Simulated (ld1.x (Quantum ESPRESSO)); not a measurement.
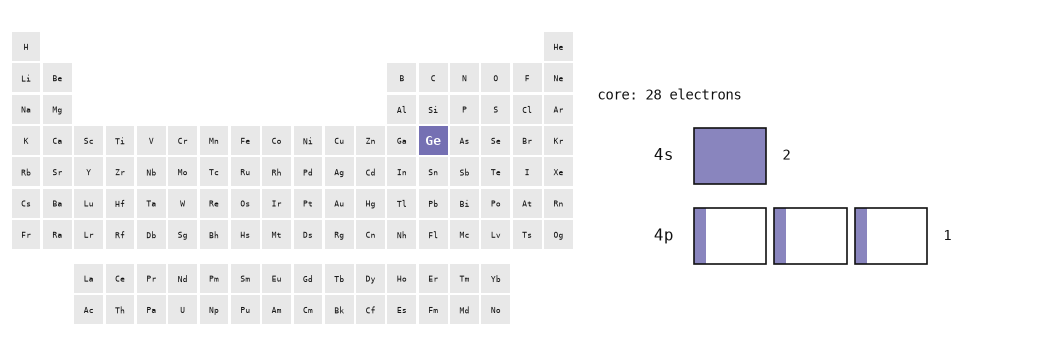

Left, the place of germanium in the periodic table; right, the valence shells of the reference configuration: a box for each of the 2l + 1 orbitals, shaded by the share of the shell that is filled, with the electron count at the right.

**Pseudopotential generation: Ge (part 1 of 2)**

System: germanium (Ge, Z = 32), core [Ar] 3d10, reference valence 4s2 4p1 (an ion of charge +1), valence charge 4.
Method: TM potential, PBE, scalar-relativistic, made with ld1.x (Quantum ESPRESSO) 7.5.

Input:
```
 &input
   title='Ge', zed=32., rel=1, dft='PBE', iswitch=3,
   config='[Ar] 3d10 4s2 4p1 4d-2',
   nld=3, rlderiv=2.20, eminld=-3.0, emaxld=5.0, deld=0.02
 /
 &inputp
   pseudotype=2, tm=.true., lloc=2,
   nlcc=.true., rcore=1.30,
   file_pseudopw='Ge.UPF', file_wfcaegen='ae.wfc', file_wfcncgen='nc.wfc', file_beta='beta', file_chi='chi'
 /
3
4S  1  0   2.00   0.00  1.60  1.60  0.0
4P  2  1   1.00   0.00  2.00  2.00  0.0
4D  3  2  -2.00   0.40  1.50  1.50  0.0
 &test
   configts(1)='4s2 4p1'
 /
```

Input of the test run:
```
 &input
   title='Ge', zed=32., rel=1, dft='PBE', iswitch=2,
   config='[Ar] 3d10 4s2 4p1 4d-2'
 /
 &test
   file_pseudo='Ge.UPF', nconf=8,
   configts(1)='4s2 4p1',
   configts(2)='4s2 4p2',
   configts(3)='4s2 4p0',
   configts(4)='4s1 4p0',
   configts(5)='4s1 4p3',
   configts(6)='4s1 4p2',
   configts(7)='4s0 4p4',
   configts(8)='4s2 4p1.5'
 /
```

Hardware: 1 CPU thread, shared host.

Command:
```bash
ld1.x < Ge.in > Ge.out
```

The program's output:
```
     Program LD1 v.7.5
     --------------------------- All-electron run ----------------------------

     Ge
     scalar relativistic calculation

     atomic number is 32.00
     dft =PBE   lsd =0 sic =0 latt =0  beta=0.20 tr2=1.0E-14
     Exchange-correlation= PBE
                           (   1   4   3   4   0   0   0)
     mesh =1207 r(mesh) = 100.41023 a.u. xmin = -7.00 dx = 0.01250
     1 Ry =  13.60569312 eV, c = 137.03599908

     n l     nl                  e(Ry)          e(Ha)          e(eV)
     1 0     1S 1( 2.00)      -806.3012      -403.1506    -10970.2868
     2 0     2S 1( 2.00)      -101.4893       -50.7447     -1380.8324
     2 1     2P 1( 6.00)       -88.7687       -44.3843     -1207.7591
     3 0     3S 1( 2.00)       -13.0472        -6.5236      -177.5166
     3 1     3P 1( 6.00)        -9.1614        -4.5807      -124.6470
     3 2     3D 1(10.00)        -2.8164        -1.4082       -38.3186
     4 0     4S 1( 2.00)        -1.4596        -0.7298       -19.8584
     4 1     4P 1( 1.00)        -0.8263        -0.4131       -11.2421

     final scf error:  4.8E-15 reached in  33 iterations

     Etot =   -4197.122869 Ry,   -2098.561434 Ha,  -57104.765750 eV

     Ekin =    4273.191126 Ry,    2136.595563 Ha,   58139.727116 eV
     Encl =  -10095.359823 Ry,   -5047.679912 Ha, -137354.367721 eV
     Eh   =    1783.603090 Ry,     891.801545 Ha,   24267.156293 eV
     Exc  =    -158.557261 Ry,     -79.278631 Ha,   -2157.281438 eV

     normalization and overlap integrals

     s(1S/1S) =  1.000000  <r> =   0.0470  <r2> =    0.0030  r(max) =   0.0309
     s(2S/2S) =  1.000000  <r> =   0.2100  <r2> =    0.0520  r(max) =   0.1754
     s(2P/2P) =  1.000000  <r> =   0.1837  <r2> =    0.0414  r(max) =   0.1418
     s(3S/3S) =  1.000000  <r> =   0.6242  <r2> =    0.4495  r(max) =   0.5402
     s(3P/3P) =  1.000000  <r> =   0.6470  <r2> =    0.4929  r(max) =   0.5402
     s(3D/3D) =  1.000000  <r> =   0.7349  <r2> =    0.6921  r(max) =   0.5012
     s(4S/4S) =  1.000000  <r> =   2.0298  <r2> =    4.7228  r(max) =   1.7062
     s(4P/4P) =  1.000000  <r> =   2.5549  <r2> =    7.5850  r(max) =   2.0839

     ------------------------ End of All-electron run ------------------------

     --------------------- Generating NC pseudopotential ---------------------

      Generating local pot.: lloc=2, matching radius rcloc =   1.5000

      Computing core charge for nlcc:

       r > 1.31 : true rho core
       r < 1.31 : rho core = a sin(br)/r    a=   5.30  b=   2.03

      Integrated core pseudo-charge :   4.60

      Wfc   4S  rcut= 1.583  Using Troullier-Martins method

      Wfc   4P  rcut= 1.982  Using Troullier-Martins method

     ------------------- End of pseudopotential generation -------------------

     --------------------------- All-electron run ----------------------------

     Ge
     scalar relativistic calculation

     atomic number is 32.00
     dft =PBE   lsd =0 sic =0 latt =0  beta=0.20 tr2=1.0E-14
     Exchange-correlation= PBE
                           (   1   4   3   4   0   0   0)
     mesh =1207 r(mesh) = 100.41023 a.u. xmin = -7.00 dx = 0.01250
     1 Ry =  13.60569312 eV, c = 137.03599908

     n l     nl                  e(Ry)          e(Ha)          e(eV)
     1 0     1S 1( 2.00)      -806.3012      -403.1506    -10970.2868
     2 0     2S 1( 2.00)      -101.4893       -50.7447     -1380.8324
     2 1     2P 1( 6.00)       -88.7687       -44.3843     -1207.7591
     3 0     3S 1( 2.00)       -13.0472        -6.5236      -177.5166
     3 1     3P 1( 6.00)        -9.1614        -4.5807      -124.6470
     3 2     3D 1(10.00)        -2.8164        -1.4082       -38.3186
     4 0     4S 1( 2.00)        -1.4596        -0.7298       -19.8584
     4 1     4P 1( 1.00)        -0.8263        -0.4131       -11.2421

     final scf error:  4.8E-15 reached in  33 iterations

     Etot =   -4197.122869 Ry,   -2098.561434 Ha,  -57104.765750 eV

     Ekin =    4273.191126 Ry,    2136.595563 Ha,   58139.727116 eV
     Encl =  -10095.359823 Ry,   -5047.679912 Ha, -137354.367721 eV
     Eh   =    1783.603090 Ry,     891.801545 Ha,   24267.156293 eV
     Exc  =    -158.557261 Ry,     -79.278631 Ha,   -2157.281438 eV

     normalization and overlap integrals

     s(1S/1S) =  1.000000  <r> =   0.0470  <r2> =    0.0030  r(max) =   0.0309
     s(2S/2S) =  1.000000  <r> =   0.2100  <r2> =    0.0520  r(max) =   0.1754
     s(2P/2P) =  1.000000  <r> =   0.1837  <r2> =    0.0414  r(max) =   0.1418
     s(3S/3S) =  1.000000  <r> =   0.6242  <r2> =    0.4495  r(max) =   0.5402
     s(3P/3P) =  1.000000  <r> =   0.6470  <r2> =    0.4929  r(max) =   0.5402
     s(3D/3D) =  1.000000  <r> =   0.7349  <r2> =    0.6921  r(max) =   0.5012
     s(4S/4S) =  1.000000  <r> =   2.0298  <r2> =    4.7228  r(max) =   1.7062
     s(4P/4P) =  1.000000  <r> =   2.5549  <r2> =    7.5850  r(max) =   2.0839

     ------------------------ End of All-electron run ------------------------

     Computing logarithmic derivative in   2.20457
     Computing logarithmic derivative in   2.20457
     Computing the partial wave expansion
     R is outside the sphere for l=    0 j= 0.00
     R is outside the sphere for l=    1 j= 0.00
       no projector for channel:   2

     ---------------------- Testing the pseudopotential ----------------------

     Ge
     scalar relativistic calculation

     atomic number is 32.00   valence charge is  4.00
     dft =PBE   lsd =0 sic =0 latt =0  beta=0.20 tr2=1.0E-14
     mesh =1207 r(mesh) = 100.41023 xmin = -7.00 dx = 0.01250

     n l     nl             e AE (Ry)        e PS (Ry)    De AE-PS (Ry)
     1 0     4S   1( 2.00)       -1.45956       -1.45957        0.00000
     2 1     4P   1( 1.00)       -0.82628       -0.82628        0.00000

     eps = 6.6E-15  iter =  3

     Etot =   -4197.122869 Ry,   -2098.561434 Ha,  -57104.765750 eV
     Etotps =   -12.475881 Ry,      -6.237941 Ha,    -169.743015 eV

     Ekin =       2.161522 Ry,       1.080761 Ha,      29.409003 eV
     Encl =      -8.630216 Ry,      -4.315108 Ha,    -117.420076 eV
     Ehrt =       3.685744 Ry,       1.842872 Ha,      50.147108 eV
     Ecxc =      -7.384421 Ry,      -3.692210 Ha,    -100.470166 eV
     (Ecc =      -5.331904 Ry,      -2.665952 Ha,     -72.544247 eV)
     Epseu=      -2.308510 Ry,      -1.154255 Ha,     -31.408884 eV

     ---------------------- End of pseudopotential test ----------------------
```

Output of the test run (extracts):
```
     ---------------------- Testing the pseudopotential ----------------------

     Ge
     scalar relativistic calculation

     atomic number is 32.00   valence charge is  4.00
     dft =PBE   lsd =0 sic =0 latt =0  beta=0.20 tr2=1.0E-14
     mesh =1207 r(mesh) = 100.41023 xmin = -7.00 dx = 0.01250

     n l     nl             e AE (Ry)        e PS (Ry)    De AE-PS (Ry)
     1 0     4S   1( 2.00)       -1.45956       -1.45957        0.00000
     2 1     4P   1( 1.00)       -0.82628       -0.82628        0.00000

     eps = 4.3E-15  iter =  3

     Etot =   -4197.122869 Ry,   -2098.561434 Ha,  -57104.765750 eV
     Etotps =   -12.475881 Ry,      -6.237941 Ha,    -169.743015 eV

     Ekin =       2.161522 Ry,       1.080761 Ha,      29.409001 eV
     Encl =      -8.630217 Ry,      -4.315108 Ha,    -117.420077 eV
     Ehrt =       3.685744 Ry,       1.842872 Ha,      50.147105 eV
     Ecxc =      -7.384421 Ry,      -3.692210 Ha,    -100.470164 eV
     (Ecc =      -5.331904 Ry,      -2.665952 Ha,     -72.544247 eV)
     Epseu=      -2.308510 Ry,      -1.154255 Ha,     -31.408880 eV

     ---------------------- End of pseudopotential test ----------------------

     ---------------------- Testing the pseudopotential ----------------------

     Ge
     scalar relativistic calculation

     atomic number is 32.00   valence charge is  4.00
     dft =PBE   lsd =0 sic =0 latt =0  beta=0.20 tr2=1.0E-14
     mesh =1207 r(mesh) = 100.41023 xmin = -7.00 dx = 0.01250

     n l     nl             e AE (Ry)        e PS (Ry)    De AE-PS (Ry)
     1 0     4S   1( 2.00)       -0.86222       -0.86140       -0.00082
     2 1     4P   1( 2.00)       -0.28630       -0.28604       -0.00026

     eps = 4.5E-16  iter = 10

     Etot =   -4197.669992 Ry,   -2098.834996 Ha,  -57112.209742 eV
     Etotps =   -13.022826 Ry,      -6.511413 Ha,    -177.184579 eV
     dEtot_ae =      -0.547123 Ry
     dEtot_ps =      -0.546945 Ry,   Delta E=      -0.000178 Ry

     Ekin =       2.595432 Ry,       1.297716 Ha,      35.312647 eV
     Encl =     -11.204700 Ry,      -5.602350 Ha,    -152.447705 eV
     Ehrt =       5.811932 Ry,       2.905966 Ha,      79.075369 eV
     Ecxc =      -7.829651 Ry,      -3.914826 Ha,    -106.527835 eV
     (Ecc =      -5.331904 Ry,      -2.665952 Ha,     -72.544247 eV)
     Epseu=      -2.395839 Ry,      -1.197920 Ha,     -32.597055 eV

     ---------------------- End of pseudopotential test ----------------------

     ---------------------- Testing the pseudopotential ----------------------

     Ge
     scalar relativistic calculation

     atomic number is 32.00   valence charge is  4.00
     dft =PBE   lsd =0 sic =0 latt =0  beta=0.20 tr2=1.0E-14
     mesh =1207 r(mesh) = 100.41023 xmin = -7.00 dx = 0.01250

     n l     nl             e AE (Ry)        e PS (Ry)    De AE-PS (Ry)
     1 0     4S   1( 2.00)       -2.14976       -2.15392        0.00416
     2 1     4P   1( 0.00)       -1.45571       -1.45848        0.00277

     eps = 1.5E-17  iter =  7

     Etot =   -4195.988126 Ry,   -2097.994063 Ha,  -57089.326796 eV
     Etotps =   -11.339897 Ry,      -5.669949 Ha,    -154.287164 eV
     dEtot_ae =       1.134742 Ry
     dEtot_ps =       1.135984 Ry,   Delta E=      -0.001242 Ry

     Ekin =       1.412844 Ry,       0.706422 Ha,      19.222717 eV
     Encl =      -5.727476 Ry,      -2.863738 Ha,     -77.926281 eV
     Ehrt =       1.853433 Ry,       0.926716 Ha,      25.217239 eV
     Ecxc =      -6.850970 Ry,      -3.425485 Ha,     -93.212191 eV
     (Ecc =      -5.331904 Ry,      -2.665952 Ha,     -72.544247 eV)
     Epseu=      -2.027728 Ry,      -1.013864 Ha,     -27.588648 eV

     ---------------------- End of pseudopotential test ----------------------

     ---------------------- Testing the pseudopotential ----------------------

     Ge
     scalar relativistic calculation

     atomic number is 32.00   valence charge is  4.00
     dft =PBE   lsd =0 sic =0 latt =0  beta=0.20 tr2=1.0E-14
     mesh =1207 r(mesh) = 100.41023 xmin = -7.00 dx = 0.01250

     n l     nl             e AE (Ry)        e PS (Ry)    De AE-PS (Ry)
     1 0     4S   1( 1.00)       -2.97339       -3.19727        0.22388  !
     2 1     4P   1( 0.00)       -2.20993       -2.87291        0.66298  !

     eps = 1.4E-16  iter = 15

     Etot =   -4193.431031 Ry,   -2096.715516 Ha,  -57054.535744 eV
     Etotps =    -8.529178 Ry,      -4.264589 Ha,    -116.045376 eV
     dEtot_ae =       3.691837 Ry
     dEtot_ps =       3.946704 Ry,   Delta E=      -0.254866 Ry

     Ekin =      -3.197274 Ry,      -1.598637 Ha,     -43.501129 eV
     Encl =       0.000000 Ry,       0.000000 Ha,       0.000000 eV
     Ehrt =       0.000000 Ry,       0.000000 Ha,       0.000000 eV
     Ecxc =      -5.331904 Ry,      -2.665952 Ha,     -72.544247 eV
     (Ecc =      -5.331904 Ry,      -2.665952 Ha,     -72.544247 eV)

     ---------------------- End of pseudopotential test ----------------------

     ---------------------- Testing the pseudopotential ----------------------

     Ge
     scalar relativistic calculation

     atomic number is 32.00   valence charge is  4.00
     dft =PBE   lsd =0 sic =0 latt =0  beta=0.20 tr2=1.0E-14
     mesh =1207 r(mesh) = 100.41023 xmin = -7.00 dx = 0.01250

     n l     nl             e AE (Ry)        e PS (Ry)    De AE-PS (Ry)
     1 0     4S   1( 1.00)       -0.93246       -0.93343        0.00097
     2 1     4P   1( 3.00)       -0.33685       -0.33688        0.00003

     eps = 2.0E-16  iter =  7

     Etot =   -4197.084042 Ry,   -2098.542021 Ha,  -57104.237489 eV
     Etotps =   -12.436656 Ry,      -6.218328 Ha,    -169.209323 eV
     dEtot_ae =       0.038826 Ry
     dEtot_ps =       0.039226 Ry,   Delta E=      -0.000399 Ry

     Ekin =       2.895587 Ry,       1.447794 Ha,      39.396472 eV
     Encl =     -11.160665 Ry,      -5.580332 Ha,    -151.848580 eV
     Ehrt =       5.572720 Ry,       2.786360 Ha,      75.820721 eV
     Ecxc =      -7.691331 Ry,      -3.845665 Ha,    -104.645885 eV
     (Ecc =      -5.331904 Ry,      -2.665952 Ha,     -72.544247 eV)
     Epseu=      -2.052968 Ry,      -1.026484 Ha,     -27.932051 eV

     ---------------------- End of pseudopotential test ----------------------

     ---------------------- Testing the pseudopotential ----------------------

     Ge
     scalar relativistic calculation

     atomic number is 32.00   valence charge is  4.00
     dft =PBE   lsd =0 sic =0 latt =0  beta=0.20 tr2=1.0E-14
     mesh =1207 r(mesh) = 100.41023 xmin = -7.00 dx = 0.01250

     n l     nl             e AE (Ry)        e PS (Ry)    De AE-PS (Ry)
     1 0     4S   1( 1.00)       -1.53157       -1.53432        0.00275
     2 1     4P   1( 2.00)       -0.88375       -0.88480        0.00105

     eps = 4.9E-17  iter =  7

     Etot =   -4196.482228 Ry,   -2098.241114 Ha,  -57096.049396 eV
     Etotps =   -11.834369 Ry,      -5.917185 Ha,    -161.014795 eV
     dEtot_ae =       0.640640 Ry
     dEtot_ps =       0.641512 Ry,   Delta E=      -0.000872 Ry

     Ekin =       2.492999 Ry,       1.246499 Ha,      33.918973 eV
     Encl =      -8.622493 Ry,      -4.311246 Ha,    -117.314992 eV
     Ehrt =       3.481217 Ry,       1.740608 Ha,      47.364367 eV
     Ecxc =      -7.235466 Ry,      -3.617733 Ha,     -98.443531 eV
     (Ecc =      -5.331904 Ry,      -2.665952 Ha,     -72.544247 eV)
     Epseu=      -1.950626 Ry,      -0.975313 Ha,     -26.539613 eV

     ---------------------- End of pseudopotential test ----------------------
```

(Continued in part 2.) Outcome of the run: generated, with a ghost state.

Cost: the run behind this needed 1.1 s (wall time) on one thread (processor not recorded).
